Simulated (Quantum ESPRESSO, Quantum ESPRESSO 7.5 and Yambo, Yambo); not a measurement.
# HfS2 (1T monolayer): bands and cutoff in G0W0 with Yambo

What does each rung of G0W0 on HfS2 (1T monolayer) buy?

Main program and level: Quantum ESPRESSO 7.5 and Yambo 5.3.0; PBE and many-body steps on it, plane waves.

**1. The starting structure**

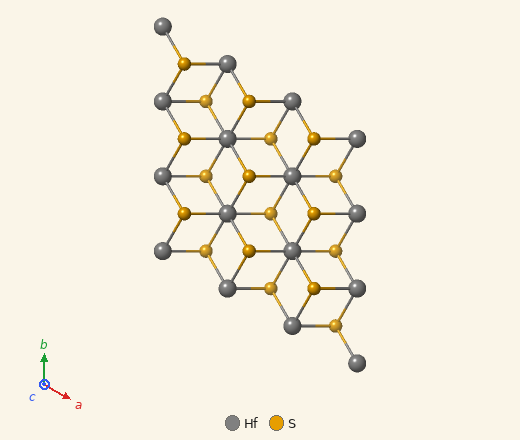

Start, viewed from above; hafnium grey, sulfur orange. 3×3×1 cells are drawn. Some periodic images of atoms are drawn too.

The cell holds 3 atoms: 1 Hf and 2 S. Its edges and angles: a = 3.650 Å, b = 3.650 Å, c = 16.000 Å, α = 90.0°, β = 90.0°, γ = 120.0°. Vacuum lies along c.

The structure was relaxed with PBE. The runs that relaxed it are not among those shown. Spin-orbit coupling is left out unless a step names it.

**2. Empty states on the mesh, 6×6×1 mesh, 369 bands**

This step: Quantum ESPRESSO 7.5; DFT, PBE, plane waves, norm-conserving pseudopotentials.

The sums over transitions need many empty states on a uniform mesh; this step solves for them.

pw.in

```
&control
  calculation = 'nscf'
  prefix = 'x'
  outdir = 'o'
  pseudo_dir = 'pseudo'
/
&system
  ibrav = 0
  nat = 3
  ntyp = 2
  ecutwfc = 50.0
  nbnd = 369
  force_symmorphic = .true.
/
&electrons
  conv_thr = 1e-9
  electron_maxstep = 80
  diago_full_acc = .true.
  diago_thr_init = 5e-6
/
ATOMIC_SPECIES
  Hf 178.49 Hf.upf
  S 32.06 S.upf
CELL_PARAMETERS angstrom
  3.6503445249 -0.0000000002 0.0000000000
  -1.8251722622 3.1612910912 0.0000000000
  0.0000000000 0.0000000000 16.0000000000
ATOMIC_POSITIONS crystal
  Hf 0.0000000000 0.0000000000 0.5000000000
  S 0.3333333333 0.6666666667 0.5903232012
  S 0.6666666667 0.3333333333 0.4096767988
K_POINTS automatic
  6 6 1 0 0 0
```

Started as:

```sh
> OMP_NUM_THREADS=1 mpirun -n 8 pw.x -nk 4 -in pw.in > pw.out
```

The program printed:

```text
Program PWSCF v.7.5 starts

     This program is part of the open-source Quantum ESPRESSO suite
     for quantum simulation of materials; please cite
         "P. Giannozzi et al., J. Phys.:Condens. Matter 21 395502 (2009);
         "P. Giannozzi et al., J. Phys.:Condens. Matter 29 465901 (2017);
         "P. Giannozzi et al., J. Chem. Phys. 152 154105 (2020);
     in publications or presentations arising from this work. More details at

     Atomic positions and unit cell read from directory:
     o/x.save/

     Message from routine setup:
[...]
88.8704

          k = 0.0000 0.3849 0.0000 (  7430 PWs)   bands (ev):

[...]
26.8067  27.5049  27.5759  27.7129  27.9133  28.4380  28.8739  29.1191
     [... 35 further rows ...]
    87.4840  87.6784  87.7022  87.7081  87.9098  88.0235  88.0359  88.3192
    88.4058

          k =-0.0000-0.5774 0.0000 (  7426 PWs)   bands (ev):

     [... further k-points ...]

     highest occupied, lowest unoccupied level (ev):    -1.4963   -0.1634

     XML data file, pseudopotentials, collected wavefunctions

=------------------------------------------------------------------------------=
   JOB DONE.
=------------------------------------------------------------------------------=
```

The job ended after 49 s (8 MPI ranks of Arm Neoverse V1, shared host; peak memory 1.5 GiB; 6.5 min of CPU time).

Numbers from this step:

```
gap                                                           : 1.333 eV
k of the valence top                                          : 0, 0, 0
k of the conduction bottom                                    : 0, -0.5, 0
least direct gap                                              : 2.101 eV
k points computed                                             : 7
lowest point of the top converged band, above the valence top : 88.6349 eV
```

On this mesh the gap is 1.333 eV.

The density comes from a self-consistent run that is not shown.

**3. Conversion and set-up**

This step: Yambo 5.3.0; conversion and set-up on PBE, plane waves, norm-conserving pseudopotentials.

The states are converted to the many-body program's format and the q mesh is built.

Started as:

```sh
> (cd o/x.save; p2y > p2y.log; mv SAVE ../..); yambo > setup.log
```

The program printed:

```text
 Yambo, version 5.3.0

 [02] CORE Variables Setup
 =========================

  [02.01] Unit cells
  ==================

  Cell kind             :  HCP
  Atoms in the cell     :  Hf  S
  number of Hf atoms    :  1
  number of S  atoms    :  2

  List of atomic masses
  Mass of Hf    :  178.4900
  Mass of S     :  32.06000

  List of atomic coordinates    : [cc]
  Hf1       :   0.00000   0.00000  15.11781  order 1
  S1       : -0.29953E-10   3.9826       17.849      order 2
  S2       :   3.44908   1.99132  12.38683  order 3

[...]
BZ  Q-points                                      :   36

 K/Q-points units:
 rlu = crystal or reduced units; cc = cartesian coordinates; iku = interal k-units

 Q [1]          [rlu]:  0.000000  0.000000  0.000000
 Q [2]          [rlu]:  0.92093E-17  0.16667       0.0000
 Q [3]          [rlu]:  0.18419E-16  0.33333       0.0000
 Q [4]          [rlu]: -0.27628E-16 -0.50000       0.0000
 Q [5]          [rlu]:  0.166667  0.166667  0.000000
 Q [6]          [rlu]:  0.166667  0.333333  0.000000
 Q [7]          [rlu]:  0.333333  0.333333  0.000000

  [03.01] X indexes
  =================

   [03.01.01] Sigma indexes
   ========================

 [06] Game Over & Game summary
```

**4. 86 bands, 108.8 eV**

G0W0 replaces the xc potential by the self-energy, built once from these orbitals. Only a window of levels is corrected, while the sums run over the empty bands that the input names.

This step: G0W0 on PBE, plane waves, norm-conserving pseudopotentials.

gw1.in

```
HF_and_locXC
gw0
dyson
ppa
em1d
rim_cut
rim_w
RandQpts= 3000000
RandGvec= 100 RL
CUTGeo= "slab z"
RandGvecW= 9 RL
EXXRLvcs= 50 Ry
VXCRLvcs= 200 Ry
Chimod= "HARTREE"
% BndsRnXp
 1 | 86 |
%
NGsBlkXp= 8 Ry
% LongDrXp
 1 | 1 | 0 |
%
% GbndRnge
 1 | 86 |
%
DysSolver= "n"
ExtendOut
PPAPntXp= 27.21138 eV
% QPkrange
 1 | 1 | 11 | 14 |
 4 | 4 | 11 | 14 |
%
```

Started as:

```sh
> OMP_NUM_THREADS=1 mpirun -n 8 yambo -F gw1.in -J gw1 -C gw1 > gw1.log
```

The program printed:

```text
 Yambo, version 5.3.0

 [02] CORE Variables Setup
 =========================

  [... cell, symmetries and grids as in the set-up ...]

  [02.05] Energies & Occupations
  ==============================

  [X] === General ===
  [X] Electronic Temperature                        :  0.000000  0.000000 [eV K]
  [X] Bosonic    Temperature                        :  0.000000  0.000000 [eV K]
  [X] Finite Temperature mode                       : no
  [X] El. density                                   :  0.12998E+24 [cm-3]
  [X] Fermi Level                                   : -1.496327 [eV]

  [X] === Gaps and Widths ===
  [X] Conduction Band Min                           :  1.332934 [eV]
  [X] Valence Band Max                              :  0.000000 [eV]
  [X] Filled Bands                                  :  12
  [X] Empty Bands                                   :    13   369
  [X] Direct Gap                                    :  2.101190 [eV]
  [X] Direct Gap localized at k                     :  1
  [X] Indirect Gap                                  :  1.332934 [eV]
  [X] Indirect Gap between kpts                     :   1   4
  [X] Last valence band width                       :  1.727532 [eV]
  [X] 1st conduction band width                     :  1.477326 [eV]

 [03] Transferred momenta grid and indexing
 ==========================================

 IBZ Q-points                                      :   7
 BZ  Q-points                                      :   36

 K/Q-points units:
 rlu = crystal or reduced units; cc = cartesian coordinates; iku = interal k-units

 Q [1]          [rlu]:  0.000000  0.000000  0.000000
 Q [2]          [rlu]:  0.92093E-17  0.16667       0.0000
 Q [3]          [rlu]:  0.18419E-16  0.33333       0.0000
 Q [4]          [rlu]: -0.27628E-16 -0.50000       0.0000
 Q [5]          [rlu]:  0.166667  0.166667  0.000000
 Q [6]          [rlu]:  0.166667  0.333333  0.000000
 Q [7]          [rlu]:  0.333333  0.333333  0.000000

 [04] Coloumb potential Random Integration (RIM)
 ===============================================

 Performing RIM of v_slab

  [04.01] RIM initialization
  ==========================

  * Diagonal components only detected *

  8 x (sBL volume)        :  0.044240 [a.u.]
  sBZ random points       :  3000000
  Points outside the sBZ  :  24000829
  RL volume               :  0.199079 [a.u.]
  Integrated volume       :  0.199072 [a.u.]

  [04.02] RIM integrals
  =====================

  Gamma point sphere radius             :  0.041160 [a.u.]
  Points outside the sphere             :  2398884
  [Int_sBZ(q=0) 1/q^2]*(Vol_sBZ)^(-1/3) =:  7.559467
                                 should be <:  7.795600

  Summary of Coulomb integrals for non-metallic bands |Q|[au] RIM/Bare

  Q [1] 0.100000E-4 0.969710 * Q [2] 0.175293 1.032737
  Q [5] 0.303617 1.033899 * Q [3] 0.350587 1.028995
  Q [6] 0.463782 1.019143 * Q [4] 0.525880 1.015250
  Q [7] 0.607234 1.011641
  Non-periodic chartesian directions : none
  Optical renormalization            :  30.23562 [au]
  Polarizability dimension           : length

 [05] Coloumb potential CutOffslab
 =================================

 Cut directionsZ
 Slab Cutoff:Z
 Symmetry test passed : yes

 [06] Dipoles
 ============

  [06.01] Setup: observables and procedures
  =========================================

  [WARNING] [x,Vnl] slows the Dipoles computation. To neglect it rename the ns.kb_pp file

 [07] Dynamic Dielectric Matrix (PPA)
 ====================================

 [SLK-Inversion]  Pools        :  2
 [SLK-Inversion]  BLACS grid   :  2  2

 [WR./gw1//ndb.pp]---------------------------------------------------------------
  Brillouin Zone Q/K grids (IBZ/BZ)                :    7   36    7   36
  RL vectors                                       :   9439 [WF]
  Coulomb cutoff potential                         : slab z
  Electronic Temperature                           :  0.000000 [K]
  Bosonic    Temperature                           :  0.000000 [K]
[...]
RL vectors in the sum                            :   9439
  [r,Vnl] included                                 : yes
  Field direction                                  :  0.707107E-5  0.707107E-5   0.00000
  BZ energy Double Grid                            : no
  BZ energy DbGd points                            : 0
  BZ Q point size factor                           : -1.000000
  X Optical Averaged directions                    : none

 [08] Local Exchange-Correlation + Non-Local Fock
 ================================================

 [VXC] Plane waves :   59441
 [EXS] Plane waves :   7467

 QP @ state[ 1 ] K range:  1  1
 QP @ state[ 1 ] b range:  11  14
 QP @ state[ 2 ] K range:   4   4
 QP @ state[ 2 ] b range:  11  14

 [xc] Functional : Perdew, Burke & Ernzerhof(X)+Perdew, Burke & Ernzerhof(C)
 [xc] LIBXC used to calculate xc functional
  PP Number of Atomic Species                      :  2
  NLCC RL compoments                               :   59441
  PP Number of Atomic Species                      :  2
  NLCC RL compoments                               :   59441

 [xc] E_xc :  -10.51400 [Ha]
      E_xc :  -21.02800 [Ry]

  Local XC kind (lXC) : Perdew, Burke & Ernzerhof(X)+Perdew, Burke & Ernzerhof(C)
  Non-Local XC kind (nlXC) : Hartree-Fock

  Corrections @ K [1] :  [eV]
 <11|nlXC|11> = -16.01744  0.19564E-17 <11|lXC|11> = -13.59103  0.70806E-16
 <12|nlXC|12> = -16.01744  0.34821E-17 <12|lXC|12> = -13.59103 -0.94408E-16
 <13|nlXC|13> = -7.920624 -0.24395E-17 <13|lXC|13> = -13.30903  0.68717E-33
 <14|nlXC|14> = -7.920612 -0.17915E-17 <14|lXC|14> = -13.30903  0.75527E-15

  Corrections @ K [4] :  [eV]
 <11|nlXC|11> = -15.81068 -0.17136E-16 <11|lXC|11> = -12.60745  0.94408E-16
 <12|nlXC|12> = -16.18620 -0.43198E-17 <12|lXC|12> = -13.17997  0.47204E-16
 <13|nlXC|13> = -7.897412  0.19633E-18 <13|lXC|13> = -12.36546  0.14161E-15
 <14|nlXC|14> = -7.929120  0.52976E-19 <14|lXC|14> = -14.59204  0.23602E-16

 [09] Dyson equation: Newton solver
 ==================================

  [09.01] RIM-W interpolation
  ===========================

  [WARNING] RIM-W works only for 2D semiconductors with slab cutoff
  Found compatible q grid: 2D
  q_min[ 1 ]:  0.16667      0.54922E-11   0.0000     [rlu]
   0.166667  0.083333  0.000000 [iku]
  q_min[ 2 ]:  0.93501E-11  0.16667       0.0000     [rlu]
   0.19894E-10  0.16667       0.0000     [iku]
  G-vectors :   9
  G-vectors loaded:   63
  Number of interpolated frequencies:  2

  Evaluating coefficients q = 0
  Evaluating coefficients q = 0

  [09.02] RIM-W integrals
  =======================

  8 x (sBL volume)        :  0.044240 [a.u.]
  sBZ random points       :  3000000
  Points outside the sBZ  :  24000829
  RL volume               :  0.199079 [a.u.]
  Integrated volume       :  0.199072 [a.u.]

  [09.03] RIM integrals
  =====================

  Comparison between head Wc = W - v averages: < Wc > [au] RIM-W/RIM

   < -Wc [Q = 1] > 0.316372E-1 0.367056E-4 * < -Wc [Q = 2] > 0.004663 0.004477
   < -Wc [Q = 3] > 0.839095E-3 0.822298E-3 * < -Wc [Q = 4] > 0.287724E-3 0.284775E-3
   < -Wc [Q = 5] > 0.001221 0.001192 * < -Wc [Q = 6] > 0.404120E-3 0.399438E-3
   < -Wc [Q = 7] > 0.194862E-3 0.193538E-3

  Comparison between head Wc = W - v averages: < Wc > [au] RIM-W/RIM

   < -Wc [G = 1,G`=0] > 0.316372E-1 0.367056E-4 * < -Wc [G = 2,G`=0] >-0.002127 0.000000
   < -Wc [G = 3,G`=0] >-0.002127 0.000000 * < -Wc [G = 4,G`=0] > 0.511608E-4  0.00000
   < -Wc [G = 5,G`=0] > 0.511405E-4  0.00000 * < -Wc [G = 6,G`=0] > 0.113729E-3  0.00000
   < -Wc [G = 7,G`=0] > 0.113765E-3  0.00000 * < -Wc [G = 8,G`=0] >-0.331262E-4  0.00000
   < -Wc [G = 9,G`=0] >-0.331326E-4  0.00000

 [10] G0W0 (W PPA)
 =================

 [  GW  ] Bands range     :    1   86
 [GW/PPA] G damping       :  0.100000 [eV]

 QP @ state[ 1 ] K range:  1  1
 QP @ state[ 1 ] b range:  11  14
 QP @ state[ 2 ] K range:   4   4
 QP @ state[ 2 ] b range:  11  14

  Sc/G bands                                       :    1   86
  Sc/G damping                                     :  0.100000 ev
  Sc bands terminator                              : no
  Sx RL components                                 :   7467

  QP @ state[ 1 ] K range                          :  1  1
  QP @ state[ 1 ] b range                          :  11  14
  QP @ state[ 2 ] K range                          :   4   4
  QP @ state[ 2 ] b range                          :  11  14
  GF energies kind                                 : Perdew, Burke & Ernzerhof(X)+Perdew, Burke & Ernzerhof(C)
  GF WF`s kind                                     : Perdew, Burke & Ernzerhof(X)+Perdew, Burke & Ernzerhof(C)
  Xs energies kind                                 : Perdew, Burke & Ernzerhof(X)+Perdew, Burke & Ernzerhof(C)
  Xs WF`s kind                                     : Perdew, Burke & Ernzerhof(X)+Perdew, Burke & Ernzerhof(C)

 [14] Game Over & Game summary
```

This step gave:

* G0W0 gap on the points computed: 2.987 eV
* starting gap on the mesh: 1.333 eV
* k of the valence top: 0, 0, 0
* k of the conduction bottom: 0, -0.5, 0
* least direct G0W0 gap on the computed points: 4.024 eV
* Z at the valence top: 0.7598
* Z at the conduction bottom: 0.7750

The gap on the mesh goes from 1.33 eV to 2.99 eV, a correction of +1.65 eV.

[end of part 1 of 2]

[Paths, hosts, dates, memory and timing lines, banners, echoed tables and standing remarks are left out of the program output.]

[Logs are printed without paths, hosts, clocks, repeated set-up lines and the standing remarks that a program may print on its own settings, such as how far it seeks lower states.]

[Runs of the session that timed out or met a known fault of the program may be left out.]

[Hosts, paths, dates, database ids (printed as entryN), source tags and the programs' standing remarks are cut or masked in the printed files.]
